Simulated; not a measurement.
**SiCl2 on Si(100)-2x1, underside capped with H: molecular dynamics**

Aim: see how the atoms of the slab or sheet move when hot. The start is relaxed first. Runs: 300 steps of 0.75 fs under a Langevin thermostat at 500 K; 300 steps of 0.5 fs under a Langevin thermostat at 750 K. The slab cell is 2×2, and the adsorbate is set down on it by hand.

All numbers below are computed with an electronic-structure code (DFT PBE, plane waves, PAW, scalar-relativistic, no spin polarisation).

**1. Starting point**

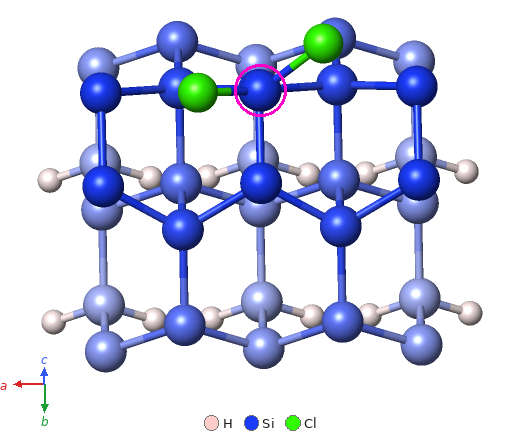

Start, viewed from above, slightly tilted; hydrogen pink, silicon blue, chlorine green. Each atom of the cell is drawn once, at one copy chosen for all pictures, so bonds across the cell's faces may be missing, with copies of the slab's atoms added to fill out the patch; deeper layers are paler. Ringed: Si29.

Its coordinates follow in the input file.

**2. Preparing the start**

input.yaml reads:

```yaml
accuracy: low
crystal:
  lattice:
    - [7.67918, 0.0, 0.0]
    - [0.0, 7.67918, 0.0]
    - [0.0, 0.0, 19.2555]
  atoms:
    - { symbol: H, position: [0.409392, 0.0, 0.0519332] }
    - { symbol: H, position: [0.090608, 0.0, 0.0519332] }
    - { symbol: H, position: [0.909392, 0.0, 0.0519332] }
    - { symbol: H, position: [0.590608, 0.0, 0.0519332] }
    - { symbol: H, position: [0.409392, 0.5, 0.0519332] }
    - { symbol: H, position: [0.090608, 0.5, 0.0519332] }
    - { symbol: H, position: [0.909392, 0.5, 0.0519332] }
    - { symbol: H, position: [0.590608, 0.5, 0.0519332] }
    - { symbol: Si, position: [0.25, 0.0, 0.0968814] }
    - { symbol: Si, position: [0.75, 0.0, 0.0968814] }
    - { symbol: Si, position: [0.25, 0.5, 0.0968814] }
    - { symbol: Si, position: [0.75, 0.5, 0.0968814] }
    - { symbol: Si, position: [0.25, 0.25, 0.1673807] }
    - { symbol: Si, position: [0.75, 0.25, 0.1673807] }
    - { symbol: Si, position: [0.25, 0.75, 0.1673807] }
    - { symbol: Si, position: [0.75, 0.75, 0.1673807] }
    - { symbol: Si, position: [0.0, 0.25, 0.2378801] }
    - { symbol: Si, position: [0.5, 0.25, 0.2378801] }
    - { symbol: Si, position: [0.0, 0.75, 0.2378801] }
    - { symbol: Si, position: [0.5, 0.75, 0.2378801] }
    - { symbol: Si, position: [0.0, 0.0, 0.3083794] }
    - { symbol: Si, position: [0.5, 0.0, 0.3083794] }
    - { symbol: Si, position: [0.0, 0.5, 0.3083794] }
    - { symbol: Si, position: [0.5, 0.5, 0.3083794] }
    - { symbol: Si, position: [0.25, 0.0969069, 0.3768014] }
    - { symbol: Si, position: [0.75, 0.0969069, 0.3768014] }
    - { symbol: Si, position: [0.25, 0.4030931, 0.3581055] }
    - { symbol: Si, position: [0.75, 0.4030931, 0.3581055] }
    - { symbol: Si, position: [0.7474659, 0.2301177, 0.4822259] }
    - { symbol: Cl, position: [0.546883, 0.1481362, 0.5470385] }
    - { symbol: Cl, position: [0.9480489, 0.3120992, 0.5470385] }
basis:
  ecutwfc: 420.0
kpoints:
  mp_grid: { grid: [2, 2, 1] }
hamiltonian:
  xc: pbe
  pseudopotentials: { kind: paw, paw: { folder: soft_1 } }
scf:
  occupations: { method: fermi_dirac, width: 0.05 }
  lower_state_search: "off"
relax:
  f_tol: 0.08
  max_steps: 25
  adjacent_minimum: "off"
  constraints: [{ sites: [0, 1, 2, 3, 4, 5, 6, 7, 8, 9, 10, 11] }]
```

Run with:

```console
$ dft run input.yaml --threads 2 --pin off --max-ram 5120MiB --backend cpu --events-out ev --progress --plain --runs-dir out
```

Log (excerpt; [...] marks lines left out):

```text
Warning: RAYON_NUM_THREADS=2 ignored (pool sized by the plan → 2); use --threads N
[...]
Pseudopotentials: kind: paw
Pseudopotential: H, paw, valence charge 1, recommended cutoff 420 eV (normal), <dir>
Pseudopotential: Si, paw, valence charge 4, recommended cutoff 420 eV (normal), <dir>
Pseudopotential: Cl, paw, valence charge 7, recommended cutoff 420 eV (normal), <dir>
Functional definition: PBE
[...]
Crystal: 31 atoms, lattice volume = 1135.493 Å³
Basis set: ecut = 420 eV, 22197 PW (Γ), exchange–correlation on 108×108×270 points (8 copies of the dense FFT grid, shifted against one another)
Bands: 84, of which v1, the nominal top of the filled ones, is band 53 counted from 1 (52 counted from 0)
Symmetry: 1 space group operations
[...]
relax step   1: F+E_penalty+E_count = -15633.05719121 eV  Δ(F+E_penalty+E_count) = +0.000e0 eV  max|allowed force component| = 1.984e0 eV/Å  Δτ_max = 0.0000 Å  (9 SCF iters, dr2 threshold 1.00e-4 eV, accepted)
[...]
relax step   3: F+E_penalty+E_count = -15634.25760968 eV  Δ(F+E_penalty+E_count) = -2.206e-1 eV  max|allowed force component| = 3.514e-1 eV/Å  Δτ_max = 0.1949 Å  (6 SCF iters, dr2 threshold 3.11e-5 eV, accepted)
[...]
relax step   4: F+E_penalty+E_count = -15634.33509752 eV  Δ(F+E_penalty+E_count) = -7.749e-2 eV  max|allowed force component| = 2.067e-1 eV/Å  Δτ_max = 0.1961 Å  (6 SCF iters, dr2 threshold 1.56e-5 eV, accepted)
SCF iter   1: F=—  HF=-15634.374304 eV  |F-HF|=—  |Δ(HF+E_count)|=         —  Δρ=2.39e-3  dr2=4.58e-2  ethr=5.75e-4  ⟨swp⟩=5.0  Hψ=952  notcnv=0  defer=90
```

**3. More of the same log: start relaxed**

The log, continued:

```text
preconditioner: auto → Resta (q_TF=auto, 1.838 Å⁻¹)  ε∞=2.8  [insulator: Δε(μ)=0.815 eV  Ē_g=8.226 eV  σ=0.050 eV  W_gap=1.00  n_scr=118 (ndim 8)  ℏωp=11.1 eV  f_vac=0.462  D(μ)=0.01/eV (n_scr^D=0)  ε∞_Penn≈2.8  vacuum switching on, ρ_ref=4.9e-3 e/Å³]
SCF iter   2: F=—  HF=-15634.365890 eV  |F-HF|=—  |Δ(HF+E_count)|=   8.41e-3  Δρ=1.23e-3  dr2=1.12e-2  ethr=4.32e-5  ⟨swp⟩=1.5  Hψ=463  notcnv=0  defer=90
SCF iter   3: F=—  HF=-15634.364968 eV  |F-HF|=—  |Δ(HF+E_count)|=   9.22e-4  Δρ=3.34e-4  dr2=4.35e-3  ethr=1.06e-5  ⟨swp⟩=2.0  Hψ=458  notcnv=0  defer=90
SCF iter   4: F=—  HF=-15634.364576 eV  |F-HF|=—  |Δ(HF+E_count)|=   3.92e-4  Δρ=9.37e-5  dr2=1.40e-4  ethr=4.10e-6  ⟨swp⟩=2.0  Hψ=351  notcnv=0  defer=90
SCF iter   5: F=—  HF=-15634.364596 eV  |F-HF|=—  |Δ(HF+E_count)|=   2.01e-5  Δρ=3.95e-5  dr2=9.62e-5  ethr=1.32e-7  ⟨swp⟩=2.0  Hψ=401  notcnv=0  defer=90
SCF iter   6: F=-15634.364585 eV  HF=-15634.364588 eV  |F-HF|=2.86e-6  |Δ(HF+E_count)|=   7.74e-6  Δρ=1.49e-5  dr2=5.61e-6  ethr=1.00e-8  ⟨swp⟩=4.0  Hψ=1221  notcnv=0
SCF 5 converged in 6 iterations: F = -15634.364585 eV  dr2 = 5.61e-6
relax step   5: F+E_penalty+E_count = -15634.36458535 eV  Δ(F+E_penalty+E_count) = -2.949e-2 eV  max|allowed force component| = 2.273e-1 eV/Å  Δτ_max = 0.1950 Å  (6 SCF iters, dr2 threshold 1.06e-5 eV, accepted)
SCF iter   1: F=—  HF=-15634.291951 eV  |F-HF|=—  |Δ(HF+E_count)|=         —  Δρ=3.27e-3  dr2=9.49e-2  ethr=8.50e-4  ⟨swp⟩=5.2  Hψ=1065  notcnv=0  defer=90
preconditioner: auto → Resta (q_TF=auto, 1.838 Å⁻¹)  ε∞=2.8  [insulator: Δε(μ)=0.600 eV  Ē_g=8.230 eV  σ=0.050 eV  W_gap=1.00  n_scr=118 (ndim 8)  ℏωp=11.1 eV  f_vac=0.462  D(μ)=0.06/eV (n_scr^D=0)  ε∞_Penn≈2.8  vacuum switching on, ρ_ref=4.9e-3 e/Å³]
SCF iter   2: F=—  HF=-15634.279678 eV  |F-HF|=—  |Δ(HF+E_count)|=   1.23e-2  Δρ=1.70e-3  dr2=2.29e-2  ethr=8.95e-5  ⟨swp⟩=1.5  Hψ=419  notcnv=0  defer=90
SCF iter   3: F=—  HF=-15634.279774 eV  |F-HF|=—  |Δ(HF+E_count)|=   9.59e-5  Δρ=3.51e-4  dr2=6.58e-3  ethr=2.16e-5  ⟨swp⟩=2.0  Hψ=409  notcnv=0  defer=90
SCF iter   4: F=—  HF=-15634.279534 eV  |F-HF|=—  |Δ(HF+E_count)|=   2.40e-4  Δρ=1.43e-4  dr2=1.81e-3  ethr=6.21e-6  ⟨swp⟩=2.2  Hψ=359  notcnv=0  defer=90
SCF iter   5: F=—  HF=-15634.279344 eV  |F-HF|=—  |Δ(HF+E_count)|=   1.90e-4  Δρ=5.61e-5  dr2=6.29e-5  ethr=1.71e-6  ⟨swp⟩=1.0  Hψ=336  notcnv=0  defer=90
SCF iter   6: F=-15634.279350 eV  HF=-15634.279353 eV  |F-HF|=2.90e-6  |Δ(HF+E_count)|=   8.89e-6  Δρ=2.18e-5  dr2=9.72e-6  ethr=1.69e-8  ⟨swp⟩=5.0  Hψ=1139  notcnv=0
SCF 6 converged in 6 iterations: F = -15634.279350 eV  dr2 = 9.72e-6
relax step   6: F+E_penalty+E_count = -15634.27935045 eV  Δ(F+E_penalty+E_count) = +8.523e-2 eV  max|allowed force component| = 5.695e-1 eV/Å  Δτ_max = 0.2000 Å  (6 SCF iters, dr2 threshold 1.79e-5 eV, rejected (line search))
SCF iter   1: F=—  HF=-15634.378403 eV  |F-HF|=—  |Δ(HF+E_count)|=         —  Δρ=2.38e-3  dr2=5.68e-2  ethr=5.12e-4  ⟨swp⟩=4.8  Hψ=908  notcnv=0  defer=88
preconditioner: auto → Resta (q_TF=auto, 1.838 Å⁻¹)  ε∞=2.8  [insulator: Δε(μ)=0.800 eV  Ē_g=8.229 eV  σ=0.050 eV  W_gap=1.00  n_scr=118 (ndim 8)  ℏωp=11.1 eV  f_vac=0.462  D(μ)=0.01/eV (n_scr^D=0)  ε∞_Penn≈2.8  vacuum switching on, ρ_ref=4.9e-3 e/Å³]
SCF iter   2: F=—  HF=-15634.373055 eV  |F-HF|=—  |Δ(HF+E_count)|=   5.35e-3  Δρ=1.23e-3  dr2=1.39e-2  ethr=5.36e-5  ⟨swp⟩=2.0  Hψ=447  notcnv=0  defer=88
SCF iter   3: F=—  HF=-15634.373357 eV  |F-HF|=—  |Δ(HF+E_count)|=   3.02e-4  Δρ=4.62e-4  dr2=5.63e-3  ethr=1.31e-5  ⟨swp⟩=2.0  Hψ=391  notcnv=0  defer=88
SCF iter   4: F=—  HF=-15634.372979 eV  |F-HF|=—  |Δ(HF+E_count)|=   3.78e-4  Δρ=1.12e-4  dr2=7.53e-4  ethr=5.31e-6  ⟨swp⟩=2.0  Hψ=323  notcnv=0  defer=88
SCF iter   5: F=—  HF=-15634.372916 eV  |F-HF|=—  |Δ(HF+E_count)|=   6.34e-5  Δρ=5.37e-5  dr2=1.28e-4  ethr=7.10e-7  ⟨swp⟩=2.0  Hψ=389  notcnv=0  defer=88
SCF iter   6: F=—  HF=-15634.372917 eV  |F-HF|=—  |Δ(HF+E_count)|=   1.44e-6  Δρ=2.26e-5  dr2=1.07e-5  ethr=1.20e-7  ⟨swp⟩=2.0  Hψ=356  notcnv=0  defer=88
SCF iter   7: F=—  HF=-15634.373239 eV  |F-HF|=—  |Δ(HF+E_count)|=   3.21e-4  Δρ=8.03e-6  dr2=1.40e-6  ethr=1.00e-8  ⟨swp⟩=2.0  Hψ=504  notcnv=0  defer=88
SCF iter   8: F=—  HF=-15634.373239 eV  |F-HF|=—  |Δ(HF+E_count)|=   6.03e-7  Δρ=2.48e-6  dr2=1.68e-7  ethr=1.32e-9  ⟨swp⟩=2.0  Hψ=366  notcnv=0  defer=88
SCF iter   9: F=-15634.373239 eV  HF=-15634.373239 eV  |F-HF|=7.27e-9  |Δ(HF+E_count)|=   8.37e-8  Δρ=8.94e-7  dr2=2.27e-8  ethr=9.43e-11  ⟨swp⟩=5.0  Hψ=1161  notcnv=0
SCF 7 converged in 9 iterations: F = -15634.373239 eV  dr2 = 2.27e-8
relax step   7: F+E_penalty+E_count = -15634.37323942 eV  Δ(F+E_penalty+E_count) = -8.654e-3 eV  max|allowed force component| = 7.654e-2 eV/Å  Δτ_max = 0.0962 Å  (9 SCF iters, accepted)
SCF converged after 9 iterations
Free energy (F): -15634.373239 eV
Harris-Foulkes:  -15634.373239 eV  (|F-HF|=7.27e-9)
Internal energy: -15634.373021 eV  (E = F + TS)
E sigma→0 (E₀):  -15634.373130 eV
Entropy (-TS):   -0.000218 eV (-0.007 meV/atom)
Fermi energy:    -0.173619 eV
--- Per-component energies (eV) ---
  E_band       = -588.227843
  E_kinetic    = 1265.383080
  E_local      = -15040.690006  (includes V_loc(G=0)·N_el)
  E_nonlocal   = 546.376943
  E_hartree    = 7003.331299
  E_xc         = -1467.356688
  E_vxc        = -1321.029229  (∫ρ·V_xc dr)
  E_paw        = -12065.655377  (= ΣΔE_a)
  E_vpaw       = -44.919842  (= ΣTr[D̂ρ^β])
  E_aug_tail   = -0.006663  (compensation charges beyond the density's cutoff)
  E_ewald      = 4124.244391
  E_smearing   = -0.000218  (= −TS)
  E_closure    = -0.000000  (closes the sum)
  Σ components = -15634.373239   (vs F -15634.373239, Δ=0.00e0)
--- Forces (eV/Å), atoms counted from 1 ---
  atom   1  H     -0.61256514    -0.09341461    -0.00552944
  atom   2  H      0.61428752    -0.08838391    -0.00578143
  atom   3  H     -0.61548256    -0.10509030    -0.01235998
  atom   4  H      0.61181163    -0.09401871    -0.00703180
  atom   5  H     -0.62726279     0.07482966    -0.00410211
  atom   6  H      0.62555232     0.06902558    -0.00094005
  atom   7  H     -0.62534359     0.11182480    -0.00508849
  atom   8  H      0.62270962     0.10639523    -0.00102109
  atom   9  Si    -0.01086861    -0.22130070     0.00460539
  atom  10  Si     0.01328020    -0.23215768     0.02652712
  atom  11  Si     0.00315216     0.17077804     0.01642623
  atom  12  Si     0.00525049     0.28798023     0.00628267
  atom  13  Si    -0.00501266     0.00393653    -0.01047883
  atom  14  Si    -0.00017310    -0.00309176     0.00553294
  atom  15  Si    -0.00284734     0.00912028    -0.01160891
  atom  16  Si    -0.00039504     0.00294517     0.00789719
  atom  17  Si    -0.00693498     0.00938739    -0.00946439
  atom  18  Si    -0.01175279    -0.01142602    -0.01699675
  atom  19  Si     0.01791352    -0.00860813    -0.00372524
  atom  20  Si    -0.01985110    -0.00158929    -0.00695168
  atom  21  Si    -0.00510546    -0.00532672     0.00875123
  atom  22  Si     0.01391485     0.00199489     0.00259223
  atom  23  Si    -0.00434765     0.00097205    -0.02183019
  atom  24  Si     0.01391824     0.01392581     0.01719151
  atom  25  Si    -0.00308474     0.00327983     0.00801364
  atom  26  Si    -0.00814190     0.01688538     0.00411035
  atom  27  Si     0.01444173     0.00712373    -0.00611114
  atom  28  Si     0.01031406    -0.01077339     0.01618839
  atom  29  Si    -0.03709123    -0.02262700     0.07653728
  atom  30  Cl     0.05225238     0.00638252    -0.05228242
  atom  31  Cl    -0.02252835     0.00096612    -0.01933526
  max |Σ_I F_I| component: 5.50e-5 eV/Å
--- Relaxed structure (7 steps of the walk, 6 accepted, 0 SCFs on fresh bases) ---
  F+E_penalty+E_count = -15634.37323942 eV   max|allowed force component| = 7.654e-2 eV/Å
  atoms:
    - { symbol: H, position: [0.4093919999999999, 0.0, 0.051933200000000006] }
    - { symbol: H, position: [0.09060799999999998, 0.0, 0.051933200000000006] }
    - { symbol: H, position: [0.9093919999999999, 0.0, 0.051933200000000006] }
    - { symbol: H, position: [0.590608, 0.0, 0.051933200000000006] }
    - { symbol: H, position: [0.4093919999999999, 0.49999999999999994, 0.051933200000000006] }
    - { symbol: H, position: [0.09060799999999998, 0.49999999999999994, 0.051933200000000006] }
    - { symbol: H, position: [0.9093919999999999, 0.49999999999999994, 0.051933200000000006] }
    - { symbol: H, position: [0.590608, 0.49999999999999994, 0.051933200000000006] }
    - { symbol: Si, position: [0.24999999999999997, 0.0, 0.09688140000000002] }
    - { symbol: Si, position: [0.75, 0.0, 0.09688140000000002] }
    - { symbol: Si, position: [0.24999999999999997, 0.49999999999999994, 0.09688140000000002] }
    - { symbol: Si, position: [0.75, 0.49999999999999994, 0.09688140000000002] }
    - { symbol: Si, position: [0.2507764230262994, 0.24958461600346793, 0.16471711858807922] }
    - { symbol: Si, position: [0.7509465254739293, 0.25051753848497677, 0.16386029177813036] }
    - { symbol: Si, position: [0.24987460675205345, 0.7492711534626381, 0.16964800546173503] }
    - { symbol: Si, position: [0.7499235020237514, 0.7501523567910026, 0.17071978887132075] }
    - { symbol: Si, position: [-0.00027822143545133546, 0.24623451459217716, 0.23307217895088492] }
    - { symbol: Si, position: [0.5020459403916708, 0.24566179561100684, 0.23279586289836224] }
    - { symbol: Si, position: [0.0016898894390541958, 0.7523506807940812, 0.24369021786934364] }
    - { symbol: Si, position: [0.49798450936040034, 0.7522717606891519, 0.2435828137831699] }
    - { symbol: Si, position: [0.012128306370642467, 0.012181557982884112, 0.31095287513693626] }
    - { symbol: Si, position: [0.4879775147824061, 0.012017836070833713, 0.3109467345388049] }
    - { symbol: Si, position: [-0.002762438084171088, 0.4896285729991033, 0.3096502990440656] }
    - { symbol: Si, position: [0.4990142034371743, 0.4886844302397433, 0.30873574077206767] }
    - { symbol: Si, position: [0.25011007636148236, 0.06642024086455835, 0.38636716682967065] }
    - { symbol: Si, position: [0.750155793085614, 0.08228844899073967, 0.3680082086907177] }
    - { symbol: Si, position: [0.2480446686500948, 0.35399440853528996, 0.3492577905116996] }
    - { symbol: Si, position: [0.7476490333340369, 0.400909014604963, 0.36936730546264274] }
    - { symbol: Si, position: [0.7505235249041277, 0.2410500235860295, 0.47215661802960934] }
    - { symbol: Cl, position: [0.5333999779353688, 0.24280339402996384, 0.5361845664373353] }
    - { symbol: Cl, position: [0.9711590061622184, 0.24807694979125966, 0.5339390113609173] }
```

It took 32 s on 2 threads of AMD EPYC 9R45 (Zen 5), shared host; peak memory 1.6 GiB.

Step by step:

```
step  energy from step 1 (eV/cell)  largest force component (eV/Å)
   1                        0.0000                          1.9844
   2                       -0.9799                          0.7051
   3                       -1.2004                          0.3514
   4                       -1.2779                          0.2067
   5                       -1.3074                          0.2273
  6x                       -1.2222                          0.5695
   7                       -1.3160                          0.0765
```

Step 1 is the start. 1 step was tried and not accepted (marked x). 12 atoms are held fixed.

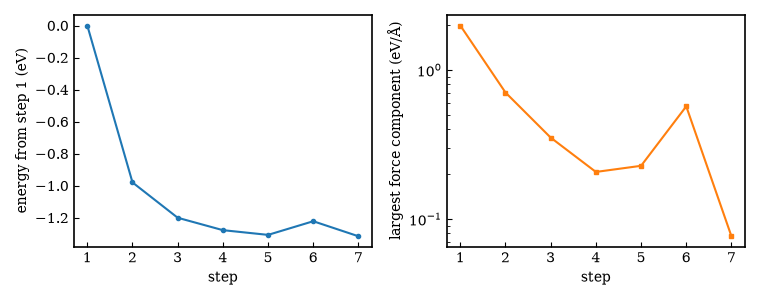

Energy and largest force along the relaxation.

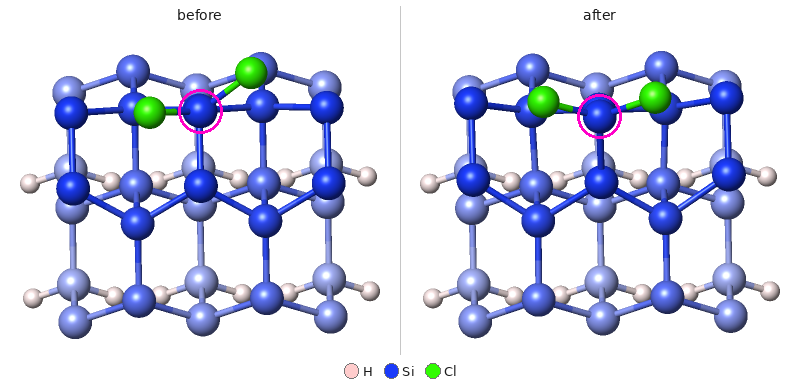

The structure before (left) and after (right), drawn at the same scale. Each atom of the cell is drawn once, at one copy chosen for all pictures, so bonds across the cell's faces may be missing, with copies of the slab's atoms added to fill out the patch; deeper layers are paler.

Largest move: Cl30, 0.76 Å.

**4. Run 1**

300 steps of 0.75 fs under a Langevin thermostat at 500 K, from the relaxed start.

input.yaml reads:

```yaml
accuracy: low
crystal:
  lattice:
    - [7.67918, 0.0, 0.0]
    - [0.0, 7.67918, 0.0]
    - [0.0, 0.0, 19.2555]
  atoms:
    - { symbol: H, position: [0.409392, 0.0, 0.0519332] }
    - { symbol: H, position: [0.090608, 0.0, 0.0519332] }
    - { symbol: H, position: [0.909392, 0.0, 0.0519332] }
    - { symbol: H, position: [0.590608, 0.0, 0.0519332] }
    - { symbol: H, position: [0.409392, 0.5, 0.0519332] }
    - { symbol: H, position: [0.090608, 0.5, 0.0519332] }
    - { symbol: H, position: [0.909392, 0.5, 0.0519332] }
    - { symbol: H, position: [0.590608, 0.5, 0.0519332] }
    - { symbol: Si, position: [0.25, 0.0, 0.0968814] }
    - { symbol: Si, position: [0.75, 0.0, 0.0968814] }
    - { symbol: Si, position: [0.25, 0.5, 0.0968814] }
    - { symbol: Si, position: [0.75, 0.5, 0.0968814] }
    - { symbol: Si, position: [0.25077642, 0.24958462, 0.16471712] }
    - { symbol: Si, position: [0.75094653, 0.25051754, 0.16386029] }
    - { symbol: Si, position: [0.24987461, 0.74927115, 0.16964801] }
    - { symbol: Si, position: [0.7499235, 0.75015236, 0.17071979] }
    - { symbol: Si, position: [-0.00027822, 0.24623451, 0.23307218] }
    - { symbol: Si, position: [0.50204594, 0.2456618, 0.23279586] }
    - { symbol: Si, position: [0.00168989, 0.75235068, 0.24369022] }
    - { symbol: Si, position: [0.49798451, 0.75227176, 0.24358281] }
    - { symbol: Si, position: [0.01212831, 0.01218156, 0.31095288] }
    - { symbol: Si, position: [0.48797751, 0.01201784, 0.31094673] }
    - { symbol: Si, position: [-0.00276244, 0.48962857, 0.3096503] }
    - { symbol: Si, position: [0.4990142, 0.48868443, 0.30873574] }
    - { symbol: Si, position: [0.25011008, 0.06642024, 0.38636717] }
    - { symbol: Si, position: [0.75015579, 0.08228845, 0.36800821] }
    - { symbol: Si, position: [0.24804467, 0.35399441, 0.34925779] }
    - { symbol: Si, position: [0.74764903, 0.40090901, 0.36936731] }
    - { symbol: Si, position: [0.75052352, 0.24105002, 0.47215662] }
    - { symbol: Cl, position: [0.53339998, 0.24280339, 0.53618457] }
    - { symbol: Cl, position: [0.97115901, 0.24807695, 0.53393901] }
basis:
  ecutwfc: 420.0
kpoints:
  mp_grid: { grid: [2, 2, 1] }
hamiltonian:
  xc: pbe
  pseudopotentials: { kind: paw, paw: { folder: soft_1 } }
scf:
  occupations: { method: fermi_dirac, width: 0.05 }
  lower_state_search: "off"
md:
  timestep: 0.75
  n_steps: 300
  ensemble: nvt_langevin
  temperature: 500.0
  initial_velocities: maxwell_boltzmann
  seed: 363596
  friction: 0.005
  constraints: [{ sites: [0, 1, 2, 3, 4, 5, 6, 7, 8, 9, 10, 11] }]
```

Run with:

```console
$ dft run input.yaml --threads 2 --pin off --max-ram 5120MiB --backend cpu --events-out ev --progress --plain --runs-dir out
```

Log (excerpt; [...] marks lines left out):

```text
Warning: md: disabling space-group detection — thermal motion breaks the input geometry's symmetry, so no spatial operation reduces the k-mesh or symmetrises the density; time reversal is kept, so that k and −k are solved as one point where they differ and the mesh holds both, and exact [...]
Warning: RAYON_NUM_THREADS=2 ignored (pool sized by the plan → 2); use --threads N
[...]
[... 3 set-up lines as earlier in the session ...]
[...]
md step     6: t =     4.50 fs  T =   452.6 K  F+E_penalty+E_count = -15634.28082693 eV  E_kin = 1.111614 eV  (4 SCF iters)
[...]
md step    12: t =     9.00 fs  T =   345.2 K  F+E_penalty+E_count = -15634.05464323 eV  E_kin = 0.847718 eV  (4 SCF iters)
[...]
md step    18: t =    13.50 fs  T =   258.1 K  F+E_penalty+E_count = -15633.81860288 eV  E_kin = 0.633978 eV  (5 SCF iters)
[...]
md step    23: t =    17.25 fs  T =   221.4 K  F+E_penalty+E_count = -15633.69953388 eV  E_kin = 0.543758 eV  (4 SCF iters)
md step    24: t =    18.00 fs  T =   216.1 K  F+E_penalty+E_count = -15633.68628984 eV  E_kin = 0.530728 eV  (4 SCF iters)
```

**5. The log goes on: dynamics from the start**

Output, continued (excerpt; [...] marks lines left out):

```text
md step    25: t =    18.75 fs  T =   215.9 K  F+E_penalty+E_count = -15633.67634286 eV  E_kin = 0.530194 eV  (4 SCF iters)
[...]
md step    36: t =    27.00 fs  T =   258.6 K  F+E_penalty+E_count = -15633.75591117 eV  E_kin = 0.635032 eV  (3 SCF iters)
[...]
md step    47: t =    35.25 fs  T =   312.2 K  F+E_penalty+E_count = -15633.84060696 eV  E_kin = 0.766857 eV  (4 SCF iters)
[...]
  atom   3  H     -0.61097031     0.06236626    -0.04534589
  atom   4  H      0.60742006    -0.16728612     0.01280950
  atom   5  H     -0.64953903     0.10382392    -0.08120198
  atom   6  H      0.58957262     0.03907483     0.04319074
  atom   7  H     -0.60638127     0.03717789    -0.01008661
  atom   8  H      0.59246780     0.23381489     0.04860671
[...]
--- Band table (eV) ---
[...]
--- MD trajectory: 300 steps, t = 0.0 → 225.0 fs ---
  final state: T = 259.7 K   F+E_penalty+E_count = -15633.11891424 eV   E_kin = 0.637772 eV
```

Wall time 13 min (2 threads of AMD EPYC 9R45 (Zen 5), shared host); peak memory 1.8 GiB.

[end of part 1 of 3]
